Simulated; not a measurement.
# Ir3Rh2: properties of a relaxed candidate

The task, for Ir3Rh2: see whether it has a gap, which orbitals make up the states near it and how charge is shared, tighten the relaxation and compute its phonons.

Method: DFT PBE, scalar-relativistic, plane waves, PAW.

## 1. The system as given

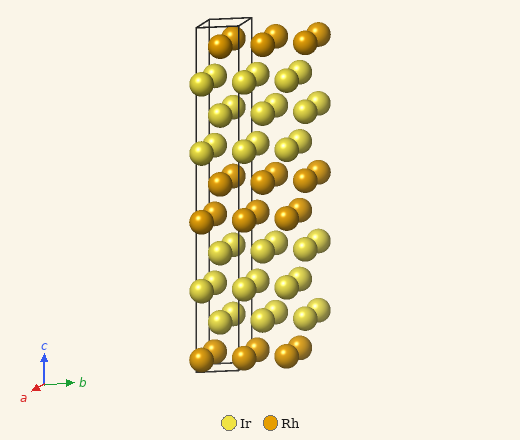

Start, viewed slightly off an axis; iridium yellow, rhodium amber. 2×3×1 cells are drawn.

Coordinates:

```cif
data_structure
_symmetry_space_group_name_H-M 'P 1'
_symmetry_Int_Tables_number 1
_cell_length_a 2.7400
_cell_length_b 2.7400
_cell_length_c 22.1165
_cell_angle_alpha 90.000
_cell_angle_beta 90.000
_cell_angle_gamma 120.000
_cell_volume 143.79
loop_
_atom_site_label
_atom_site_type_symbol
_atom_site_fract_x
_atom_site_fract_y
_atom_site_fract_z
_atom_site_occupancy
Ir1 Ir 0.33333 0.66667 0.75000 1
Ir2 Ir 0.33333 0.66667 0.14955 1
Ir3 Ir 0.33333 0.66667 0.35045 1
Ir4 Ir 0.66667 0.33333 0.85045 1
Ir5 Ir 0.66667 0.33333 0.25000 1
Ir6 Ir 0.66667 0.33333 0.64955 1
Rh1 Rh 0.33333 0.66667 0.94997 1
Rh2 Rh 0.33333 0.66667 0.55003 1
Rh3 Rh 0.66667 0.33333 0.05003 1
Rh4 Rh 0.66667 0.33333 0.44997 1
```

It is the end of an earlier relaxation with the same method, from a generated guess; it needn't be the stable form of this composition. At a tolerance of 0.05 Å it has space group P6_3/mmc (No. 194); it has 14.38 Å³/atom, an uncorrected energy of +0.05 eV/atom over the elements.

## 2. Bands, states and charges

Contents of input.yaml:

```yaml
crystal:
  lattice:
    - [2.7399670918, 2.89e-08, 0.0]
    - [-1.3699835709, 2.3728810926, 0.0]
    - [0.0, 0.0, 22.1164521]
  atoms:
    - { symbol: Ir, position: [0.3333333333, 0.6666666667, 0.75] }
    - { symbol: Ir, position: [0.3333333333, 0.6666666667, 0.149555] }
    - { symbol: Ir, position: [0.3333333333, 0.6666666667, 0.350445] }
    - { symbol: Ir, position: [0.6666666667, 0.3333333333, 0.850445] }
    - { symbol: Ir, position: [0.6666666667, 0.3333333333, 0.25] }
    - { symbol: Ir, position: [0.6666666667, 0.3333333333, 0.649555] }
    - { symbol: Rh, position: [0.3333333333, 0.6666666667, 0.949967] }
    - { symbol: Rh, position: [0.3333333333, 0.6666666667, 0.550033] }
    - { symbol: Rh, position: [0.6666666667, 0.3333333333, 0.050033] }
    - { symbol: Rh, position: [0.6666666667, 0.3333333333, 0.449967] }
basis:
  ecutwfc: 420
kpoints:
  mp_grid: { grid: [18, 18, 2] }
  band_path:
    path:
      - [[0.0, 0.0, 0.0], [0.5, 0.0, 0.0], [0.33333333, 0.33333333, 0.0], [0.0, 0.0, 0.0], [0.0, 0.0, 0.5], [0.5, 0.0, 0.5], [0.33333333, 0.33333333, 0.5], [0.0, 0.0, 0.5]]
      - [[0.5, 0.0, 0.5], [0.5, 0.0, 0.0]]
      - [[0.33333333, 0.33333333, 0.5], [0.33333333, 0.33333333, 0.0]]
    npoints: 14
hamiltonian:
  xc: pbe
scf:
  occupations: { method: gaussian, width: 0.1 }
  n_extra_bands: 25
output:
  forces: true
  stress: true
  eigenvalues: true
  populations: true
  dos: { projected: true, de: 0.02, nscf_kmesh: { grid: [22, 22, 3] } }
  bader: true
```

Launch:

```bash
dft run input.yaml --threads 4 --pin off --max-ram 8192MiB --backend cpu --events-out ev --progress --plain --runs-dir out
```

The program printed (excerpt; [...] marks lines left out):

```text
Warning: RAYON_NUM_THREADS=4 ignored (pool sized by the plan → 4); use --threads N
scf.n_extra_bands = 25 over 85 filled bands (N_el = 170.0): the run solves 110 bands
[...]
Pseudopotentials: kind: paw
Pseudopotential: Ir, paw, valence charge 17, recommended cutoff 420 eV (normal), Ir.paw
Pseudopotential: Rh, paw, valence charge 17, recommended cutoff 420 eV (normal), Rh.paw
Functional definition: PBE
[...]
Crystal: 10 atoms, lattice volume = 143.793 Å³
Basis set: ecut = 420 eV, 2815 PW (Γ), exchange–correlation on 40×40×300 points (8 copies of the dense FFT grid, shifted against one another)
Bands: 110, of which v1, the nominal top of the filled ones, is band 85 counted from 1 (84 counted from 0)
Symmetry: 24 space group operations
Space group: P63/mmc (ITA 194), of the structure as read, at distance tolerance 5.2e-5 Å
k-points: 74 of 648
[...]
SCF iter   1: F=—  HF=-97222.948263 eV  |F-HF|=—  |Δ(HF+E_count)|=         —  Δρ=9.68e-3  dr2=3.53e-1  ethr=1.77e-3  ⟨swp⟩=5.3  Hψ=26322  notcnv=0  defer=538
[...]
SCF iter   7: F=-97222.964406 eV  HF=-97222.964406 eV  |F-HF|=3.23e-8  |Δ(HF+E_count)|=   7.35e-8  Δρ=5.53e-6  dr2=4.44e-8  ethr=5.88e-11  ⟨swp⟩=9.9  Hψ=34269  notcnv=0
[...]
NSCF: frozen V_eff on 129 k-points
NSCF: frozen V_eff on 104 k-points
SCF converged after 7 iterations
Free energy (F): -97222.964406 eV
[...]
E sigma→0 (E₀):  -97222.932795 eV
Entropy (-TS):   -0.063220 eV (-6.322 meV/atom)
Fermi energy:    23.743279 eV
[...]
--- Forces (eV/Å), atoms counted from 1 ---
  atom   1  Ir    -0.00000000     0.00000000     0.00000000
  atom   2  Ir    -0.00000000     0.00000000     0.00076246
  atom   3  Ir    -0.00000000     0.00000000    -0.00076246
  atom   4  Ir     0.00000000    -0.00000000    -0.00076246
  atom   5  Ir     0.00000000    -0.00000000     0.00000000
  atom   6  Ir     0.00000000    -0.00000000     0.00076246
  atom   7  Rh    -0.00000000     0.00000000     0.00213201
  atom   8  Rh    -0.00000000     0.00000000    -0.00213201
[...]
--- Stress (GPa, compression-positive) ---
       -0.000495      -0.000000       0.000000
       -0.000000      -0.000495       0.000000
        0.000000       0.000000      -0.014163
  P = ⅓ Tr σ = -0.0051 GPa (-0.051 kbar)
--- Band table (eV; the first three rows and the last of 74) ---
[...]
--- Löwdin populations: 10 sites ---
  site symbol       q [e]
     0     Ir     16.7861
     1     Ir     16.7637
     2     Ir     16.7637
     3     Ir     16.7637
     4     Ir     16.7861
     5     Ir     16.7637
     6     Rh     16.9385
     7     Rh     16.9385
     8     Rh     16.9385
     9     Rh     16.9385
  spilling = 0.009524 (of n_electrons = 170.000000)
--- Bader charges: 10 sites ---
  site symbol  charge [e]  shift [e]
     0     Ir      0.0072     0.0000
     1     Ir     -0.0340     0.0002
     2     Ir     -0.0340     0.0002
     3     Ir     -0.0340     0.0002
     4     Ir      0.0072     0.0000
     5     Ir     -0.0340     0.0002
     6     Rh      0.0304     0.0002
     7     Rh      0.0304     0.0002
     8     Rh      0.0304     0.0002
     9     Rh      0.0304     0.0002
  estimated error of the sums over rays = 1.5e-4 e
```

It took 59 s on 4 threads of Arm Neoverse V2, shared host; peak memory 1.6 GiB.

Per atom:

| atom | Löwdin electrons | Bader charge (e) | Bader volume (Å³) |
| --- | --- | --- | --- |
| Ir1 | 16.79 | +0.01 | 14.4 |
| Ir2 | 16.76 | -0.03 | 14.8 |
| Ir3 | 16.76 | -0.03 | 14.8 |
| Ir4 | 16.76 | -0.03 | 14.8 |
| Ir5 | 16.79 | +0.01 | 14.4 |
| Ir6 | 16.76 | -0.03 | 14.8 |
| Rh7 | 16.94 | +0.03 | 14.0 |
| Rh8 | 16.94 | +0.03 | 14.0 |
| Rh9 | 16.94 | +0.03 | 14.0 |
| Rh10 | 16.94 | +0.03 | 14.0 |

The Löwdin counts miss 1.62 of the 170 electrons, which the atomic orbitals do not span, so they are no charges.

bands.tsv at the labelled points (eV, zero at the Fermi level; the bands nearest the Fermi level):

```tsv
point	band 80	band 81	band 82	band 83	band 84	band 85	band 86	band 87
Γ	-1.73	-1.73	-1.68	-1.63	-1.63	-1.24	-0.86	-0.86
M	0.38	0.49	0.51	0.51	0.80	0.81	0.83	1.02
K	-0.10	-0.10	-0.02	-0.02	0.13	0.13	0.23	0.23
Γ	-1.73	-1.73	-1.68	-1.63	-1.63	-1.24	-0.86	-0.86
A	-2.00	-2.00	-2.00	-1.27	-1.27	-1.27	-1.27	-0.49
L	0.35	0.51	0.51	0.65	0.65	0.82	0.82	1.02
H	-0.08	-0.04	-0.04	0.03	0.03	0.15	0.15	0.22
A	-2.00	-2.00	-2.00	-1.27	-1.27	-1.27	-1.27	-0.49
L	0.35	0.51	0.51	0.65	0.65	0.82	0.82	1.02
M	0.38	0.49	0.51	0.51	0.80	0.81	0.83	1.02
H	-0.08	-0.04	-0.04	0.03	0.03	0.15	0.15	0.22
K	-0.10	-0.10	-0.02	-0.02	0.13	0.13	0.23	0.23
```

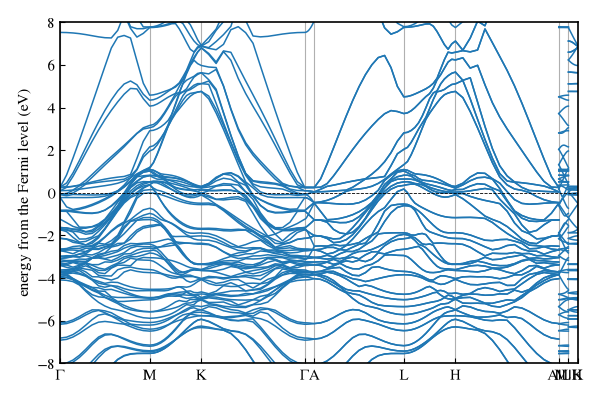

Bands along the path. Deeper bands lie below the window drawn.

Counts of states by energy window (eV from the Fermi level), total and by projection:

| from | to | total | Ir 6s | Ir 5d | Rh 5s | Rh 4d |
| --- | --- | --- | --- | --- | --- | --- |
| -8 | -7 | 4.41 | 1.51 | 2.45 | 0.18 | 0.20 |
| -7 | -6 | 7.68 | 0.83 | 5.35 | 0.55 | 0.85 |
| -6 | -5 | 11.89 | 0.46 | 6.96 | 0.78 | 3.50 |
| -5 | -4 | 13.02 | 0.31 | 6.50 | 0.45 | 5.50 |
| -4 | -3 | 15.56 | 0.38 | 8.62 | 0.29 | 5.92 |
| -3 | -2 | 15.43 | 0.37 | 7.07 | 0.34 | 7.18 |
| -2 | -1 | 9.93 | 0.20 | 4.61 | 0.20 | 4.55 |
| -1 | 0 | 10.44 | 0.15 | 5.13 | 0.13 | 4.81 |
| 0 | 1 | 15.54 | 0.30 | 9.07 | 0.22 | 5.77 |
| 1 | 2 | 2.89 | 0.44 | 1.29 | 0.35 | 0.50 |
| 2 | 3 | 2.69 | 0.56 | 0.82 | 0.43 | 0.33 |
| 3 | 4 | 2.41 | 0.58 | 0.49 | 0.38 | 0.20 |
| 4 | 5 | 2.45 | 0.67 | 0.33 | 0.33 | 0.13 |
| 5 | 6 | 2.18 | 0.50 | 0.18 | 0.32 | 0.09 |

A further 82 or so states lie below the table's range.

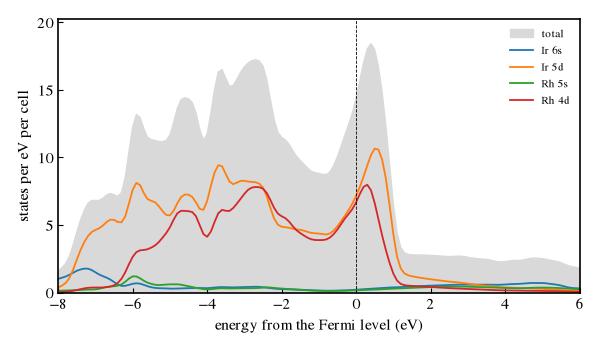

Total and projected density of states, smoothed over about 0.40 eV.

## 3. Tight relaxation for the response runs, on the response runs' mesh and smearing

Edit input.yaml of step 2 so:

```diff
@@ -20,8 +20,2 @@
   mp_grid: { grid: [18, 18, 2] }
-  band_path:
-    path:
-      - [[0.0, 0.0, 0.0], [0.5, 0.0, 0.0], [0.33333333, 0.33333333, 0.0], [0.0, 0.0, 0.0], [0.0, 0.0, 0.5], [0.5, 0.0, 0.5], [0.33333333, 0.33333333, 0.5], [0.0, 0.0, 0.5]]
-      - [[0.5, 0.0, 0.5], [0.5, 0.0, 0.0]]
-      - [[0.33333333, 0.33333333, 0.5], [0.33333333, 0.33333333, 0.0]]
-    npoints: 14
 hamiltonian:
@@ -29,4 +23,3 @@
 scf:
-  occupations: { method: gaussian, width: 0.1 }
-  n_extra_bands: 25
+  occupations: { method: fermi_dirac, width: 0.15 }
 output:
@@ -35,4 +28,6 @@
   eigenvalues: true
-  populations: true
-  dos: { projected: true, de: 0.02, nscf_kmesh: { grid: [22, 22, 3] } }
-  bader: true
+relax:
+  adjacent_minimum: "off"
+  f_tol: 0.001
+  max_steps: 60
+  cell: { stress_tol: 0.01 }
```

Launch:

```bash
dft run input.yaml --threads 4 --pin off --max-ram 8192MiB --backend cpu --events-out ev --progress --plain --runs-dir out
```

The program printed:

```text
Warning: RAYON_NUM_THREADS=4 ignored (pool sized by the plan → 4); use --threads N
band count auto-derived: 103 (N_el = 170.0; filled up to band 85; 102 by the electrons, moments and atoms)
Engine: dft, aarch64-unknown-linux-gnu
[... 4 set-up lines as earlier in the session ...]
  parameter kappa = 0.804
  parameter beta = 0.06672455060314922
  exchange = pbe_x(kappa = kappa, mu = beta*pi^2/3)
  correlation = pbe_c(beta = beta)
Crystal: 10 atoms, lattice volume = 143.793 Å³
Basis set: ecut = 420 eV, 2815 PW (Γ), exchange–correlation on 40×40×300 points (8 copies of the dense FFT grid, shifted against one another)
Bands: 103, of which v1, the nominal top of the filled ones, is band 85 counted from 1 (84 counted from 0)
[... 2 set-up lines as earlier in the session ...]
k-points: 74 of 648
Non-local potential: Ir, projectors of the file, l = 0: 3, l = 1: 2, l = 2: 2, l = 3: 1
Non-local potential: Rh, projectors of the file, l = 0: 3, l = 1: 2, l = 2: 2, l = 3: 1
PAW form: soft (Blöchl's): semilocal exchange-correlation on the pseudo side does not see the compensation charge
PAW one-centre angular grid: Ir, 590 points (default); XC on 64 Gauss nodes
PAW one-centre angular grid: Rh, 590 points (default); XC on 64 Gauss nodes
Initial density: superposition of atomic densities (neutral atoms: chi_scale 0, normalization atom), corrected by the library's trained network
Initial wavefunctions: pseudopotential atomic-orbital guess
Functional: x = pbe(κ = 0.804, μ = 0.2195149727645171), c = pbe(β = 0.06672455060314922)
SCF iter   1: F=—  HF=-97223.428683 eV  |F-HF|=—  |Δ(HF+E_count)|=         —  Δρ=9.01e-3  dr2=2.69e-1  ethr=1.77e-3  ⟨swp⟩=5.3  Hψ=24369  notcnv=0  defer=84
preconditioner: auto → Kerker (q_TF=auto, 2.805 Å⁻¹)  [metal: Δε(μ)=0.013 eV  Ē_g=6.843 eV  σ=0.150 eV  W_gap=0.02  n_scr=60 (ndim 8)  ℏωp=29.4 eV  f_vac=0.000  D(μ)=13.94/eV (n_scr^D=166)]
SCF iter   2: F=—  HF=-97223.441347 eV  |F-HF|=—  |Δ(HF+E_count)|=   1.27e-2  Δρ=4.97e-3  dr2=8.49e-2  ethr=1.58e-4  ⟨swp⟩=1.1  Hψ=8815  notcnv=0  defer=77
SCF iter   3: F=—  HF=-97223.446047 eV  |F-HF|=—  |Δ(HF+E_count)|=   4.70e-3  Δρ=5.56e-4  dr2=3.06e-3  ethr=5.00e-5  ⟨swp⟩=1.0  Hψ=7501  notcnv=0  defer=77
SCF iter   4: F=—  HF=-97223.446026 eV  |F-HF|=—  |Δ(HF+E_count)|=   2.09e-5  Δρ=2.07e-4  dr2=3.89e-4  ethr=1.80e-6  ⟨swp⟩=1.0  Hψ=7501  notcnv=0  defer=77
SCF iter   5: F=—  HF=-97223.446012 eV  |F-HF|=—  |Δ(HF+E_count)|=   1.42e-5  Δρ=5.78e-5  dr2=3.26e-5  ethr=2.29e-7  ⟨swp⟩=1.1  Hψ=7508  notcnv=0  defer=77
SCF iter   6: F=—  HF=-97223.446098 eV  |F-HF|=—  |Δ(HF+E_count)|=   8.64e-5  Δρ=1.38e-5  dr2=4.13e-7  ethr=1.92e-8  ⟨swp⟩=1.2  Hψ=7528  notcnv=0  defer=77
SCF iter   7: F=-97223.446098 eV  HF=-97223.446098 eV  |F-HF|=4.46e-8  |Δ(HF+E_count)|=   5.79e-8  Δρ=6.06e-6  dr2=5.73e-8  ethr=5.88e-11  ⟨swp⟩=8.4  Hψ=27406  notcnv=0
SCF 1 converged in 7 iterations: F = -97223.446098 eV  dr2 = 5.73e-8
relax step   1: F+E_penalty+E_count = -97223.44609837 eV  Δ(F+E_penalty+E_count) = +0.000e0 eV  max|allowed force component| = 2.269e-2 eV/Å  Δτ_max = 0.0000 Å  P = +0.952 GPa  Ω = 143.793 Å³  (7 SCF iters, dr2 threshold 1.00e-7 eV, accepted)
[... 13 lines left out ...]
relax step   2: F+E_penalty+E_count = -97223.44297497 eV  Δ(F+E_penalty+E_count) = +3.123e-3 eV  max|allowed force component| = 2.186e-2 eV/Å  Δτ_max = 0.0016 Å  P = -1.579 GPa  Ω = 145.000 Å³  energy of the carried Pulay correction = -6.859e-4 eV  (6 SCF iters, dr2 threshold 1.00e-6 eV, rejected (line search))
[... 15 lines left out ...]
relax step   3: F+E_penalty+E_count = -97223.44722010 eV  Δ(F+E_penalty+E_count) = -1.122e-3 eV  max|allowed force component| = 4.083e-3 eV/Å  Δτ_max = 0.0006 Å  P = -0.013 GPa  Ω = 144.248 Å³  energy of the carried Pulay correction = -2.594e-4 eV  (10 SCF iters, accepted)
[... 11 lines left out ...]
relax step   4: F+E_penalty+E_count = -97223.44722500 eV  Δ(F+E_penalty+E_count) = -4.897e-6 eV  max|allowed force component| = 1.400e-3 eV/Å  Δτ_max = 0.0002 Å  P = -0.002 GPa  Ω = 144.243 Å³  energy of the carried Pulay correction = -2.567e-4 eV  (6 SCF iters, dr2 threshold 1.04e-9 eV, accepted)
[... 10 lines left out ...]
relax step   5: F+E_penalty+E_count = -97223.44722590 eV  Δ(F+E_penalty+E_count) = -9.006e-7 eV  max|allowed force component| = 1.283e-5 eV/Å  Δτ_max = 0.0001 Å  P = -0.000 GPa  Ω = 144.242 Å³  energy of the carried Pulay correction = -2.562e-4 eV  (6 SCF iters, dr2 threshold 1.22e-10 eV, accepted)
[... 17 lines left out ...]
relax step   6: F+E_penalty+E_count = -97223.44747451 eV  Δ(F+E_penalty+E_count) = -2.486e-4 eV  max|allowed force component| = 2.008e-5 eV/Å  Δτ_max = 0.0000 Å  P = -0.002 GPa  Ω = 144.242 Å³  stress off target by 2.65e-3 GPa  SCF on the basis re-selected at this cell (its energy is not comparable with the rows above)  (10 SCF iters)
basis re-selected at this cell: Δ(F+E_penalty+E_count) = -2.486e-4 eV, ΔP = -0.002 GPa vs the last step (what re-selecting the basis moved, of the pressure what is left beyond the Pulay correction that the steps carried, after the strain that the cell walked since its last selection, with what the two solves' SCF thresholds leave and, on support functions, any second-order correction that the steps lacked; it is no measure of the basis error at this ecutwfc). This SCF's stress stands 2.65e-3 GPa from its target on what of the cell is left free (relax.cell.stress_tol is 1.00e-2 GPa) and its largest allowed force component is 2.01e-5 eV/Å (relax.f_tol is 1.00e-3 eV/Å): within both
SCF converged after 10 iterations
Free energy (F): -97223.447475 eV
Harris-Foulkes:  -97223.447475 eV  (|F-HF|=1.46e-11)
Internal energy: -97222.405783 eV  (E = F + TS)
E sigma→0 (E₀):  -97222.926629 eV
Entropy (-TS):   -1.041692 eV (-104.169 meV/atom)
Fermi energy:    23.622638 eV
--- Per-component energies (eV) ---
  E_band       = -965.504210
  E_kinetic    = 6024.756149
  E_local      = -13011.122663  (includes V_loc(G=0)·N_el)
  E_nonlocal   = 1854.532089
  E_hartree    = 4776.488424
  E_xc         = -2492.926738
  E_vxc        = -2911.519604  (∫ρ·V_xc dr)
  E_paw        = -69687.765392  (= ΣΔE_a)
  E_vpaw       = -2475.130868  (= ΣTr[D̂ρ^β])
  E_aug_tail   = 0.003839  (compensation charges beyond the density's cutoff)
  E_ewald      = -24686.371491
  E_smearing   = -1.041692  (= −TS)
  E_closure    = 0.000000  (closes the sum)
  Σ components = -97223.447475   (vs F -97223.447475, Δ=0.00e0)
--- Forces (eV/Å), atoms counted from 1 ---
  atom   1  Ir     0.00000000     0.00000000     0.00000000
  atom   2  Ir     0.00000000     0.00000000     0.00000489
  atom   3  Ir     0.00000000     0.00000000    -0.00000489
  atom   4  Ir    -0.00000000    -0.00000000    -0.00000489
  atom   5  Ir    -0.00000000    -0.00000000     0.00000000
  atom   6  Ir    -0.00000000    -0.00000000     0.00000489
  atom   7  Rh     0.00000000     0.00000000    -0.00002008
  atom   8  Rh     0.00000000     0.00000000     0.00002008
  atom   9  Rh    -0.00000000    -0.00000000     0.00002008
  atom  10  Rh    -0.00000000    -0.00000000    -0.00002008
  max |Σ_I F_I| component: 4.63e-17 eV/Å
--- Stress (GPa, compression-positive) ---
       -0.002645      -0.000000       0.000000
       -0.000000      -0.002645       0.000000
        0.000000       0.000000      -0.001020
  P = ⅓ Tr σ = -0.0021 GPa (-0.021 kbar)
--- Band table (eV; the first three rows and the last of 74) ---
  k-point 0: bands = ["-69.2516", "-69.2516", "-69.1536", "-69.1536", "-69.1488", "-69.1488", "-55.2127", "-55.2127", "-55.1645", "-55.1645", "-26.3788", "-26.3785", "-26.0628", "-26.0619", "-25.8500", "-25.8500", "-25.8499", "-25.8499", "-25.8452", "-25.8446", "-25.7441", "-25.7441", "-25.7440", "-25.7440", "-25.7303", "-25.7303", "-25.7303", "-25.7303", "-23.2685", "-23.2683", "-22.9502", "-22.9501", "-22.8260", "-22.8260", "-22.8260", "-22.8260", "-22.7797", "-22.7797", "-22.7796", "-22.7796", "13.2298", "13.2868", "14.5520", "14.7699", "15.5519", "15.6522", "16.7594", "16.8581", "17.5091", "17.5758", "19.5930", "19.7264", "19.7509", "19.8405", "19.8405", "19.8428", "19.8428", "19.9305", "19.9305", "19.9833", "19.9833", "20.0532", "20.2611", "20.2611", "20.3266", "20.3266", "20.4079", "20.4378", "20.5315", "20.5854", "20.5854", "20.6860", "20.6860", "20.9489", "20.9489", "21.0199", "21.0199", "21.5292", "21.5292", "21.9309", "21.9309", "21.9877", "22.0311", "22.0311", "22.4186", "22.7933", "22.7933", "22.8331", "22.8331", "23.4326", "23.4326", "23.5720", "23.5782", "23.5782", "23.7502", "23.7502", "23.8949", "23.8949", "23.9173", "23.9173", "31.1490", "32.9476", "33.2476"]
[... 3 lines left out ...]
--- Relaxed structure (5 steps of the walk, 4 accepted, 1 SCFs on fresh bases) ---
  F+E_penalty+E_count = -97223.44747451 eV   max|allowed force component| = 2.008e-5 eV/Å   (the final SCF, on the basis selected at the relaxed cell)
  cell:  # Å, volume = 144.2425 Å³
    - [2.743000799995318, 2.891573679564686e-8, 0.0]
    - [-1.3715004250394218, 2.3755083609391154, 0.0]
    - [0.0, 0.0, 22.13658643563497]
  atoms:
    - { symbol: Ir, position: [0.3333333333333333, 0.6666666666666666, 0.75] }
    - { symbol: Ir, position: [0.3333333333333333, 0.6666666666666666, 0.14959191731944552] }
    - { symbol: Ir, position: [0.3333333333333333, 0.6666666666666666, 0.35040808268055457] }
    - { symbol: Ir, position: [0.6666666666666667, 0.3333333333333333, 0.8504080826805546] }
    - { symbol: Ir, position: [0.6666666666666667, 0.3333333333333333, 0.25000000000000006] }
    - { symbol: Ir, position: [0.6666666666666667, 0.3333333333333333, 0.6495919173194454] }
    - { symbol: Rh, position: [0.3333333333333333, 0.6666666666666666, 0.9499990606180541] }
    - { symbol: Rh, position: [0.3333333333333333, 0.6666666666666666, 0.5500009393819463] }
    - { symbol: Rh, position: [0.6666666666666667, 0.3333333333333333, 0.05000093938194624] }
    - { symbol: Rh, position: [0.6666666666666667, 0.3333333333333333, 0.44999906061805384] }
```

Run time: 76 s. Hardware: 4 threads of Arm Neoverse V2, shared host; peak memory 1.1 GiB.

The steps of the relaxation:

| step | energy from step 1 (eV/cell) | largest force component (eV/Å) | pressure (GPa) | volume (Å³) |
| --- | --- | --- | --- | --- |
| 1 | 0.0000 | 0.0227 | 0.95 | 143.79 |
| 2 | 0.0031 | 0.0219 | -1.58 | 145.00 |
| 3 | -0.0011 | 0.0041 | -0.01 | 144.25 |
| 4 | -0.0011 | 0.0014 | 0.00 | 144.24 |
| 5 | -0.0011 | 0.0000 | 0.00 | 144.24 |
| 6 | -0.0014 | 0.0000 | 0.00 | 144.24 |

Step 1 is the start. Step 6 repeats the geometry before it on a plane-wave basis chosen anew for that cell, so its energy need not be comparable with the rows above. Step 2 was tried and not accepted.

|  | before | after | change |
| --- | --- | --- | --- |
| a (Å) | 2.740 | 2.743 | +0.1 % |
| b (Å) | 2.740 | 2.743 | +0.1 % |
| c (Å) | 22.116 | 22.137 | +0.1 % |
| volume (Å³/atom) | 14.38 | 14.42 | +0.3 % |
| shortest distance (Å) | 2.711 | 2.714 | +0.1 % |
| space group (0.01 Å) | P6_3/mmc | P6_3/mmc | same |

The run keeps the 24 symmetry operations of the start, so it could not have lowered the symmetry.

(Part 1 of 2 ends here.)
